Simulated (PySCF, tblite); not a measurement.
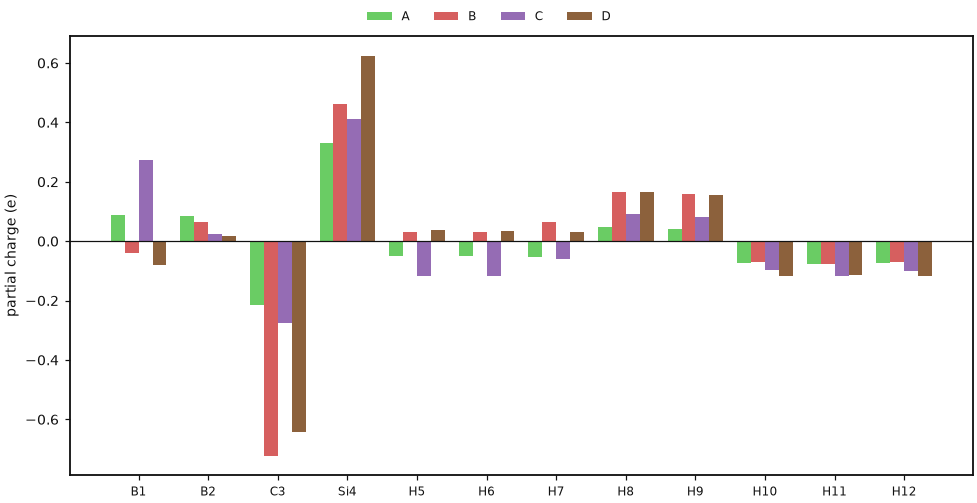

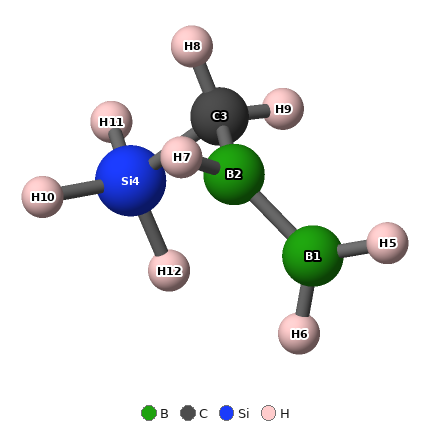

Atomic charges of CH₈B₂Si, SMILES BBC[SiH3] by 4 schemes, PBE0/pcSseg-1 in PySCF, at a GFN2-xTB geometry (a minimum by its frequencies).

### The schemes are ESP fit, Hirshfeld, IAO and Mulliken. Which series is which?

A: Hirshfeld (C3 −0.21 e); B: Mulliken (C3 −0.72 e); C: ESP fit (C3 −0.28 e); D: IAO (C3 −0.64 e).

Known limits of this run: the tight-binding geometry is rougher than a DFT one and adds to the error; one conformer of a flexible molecule.
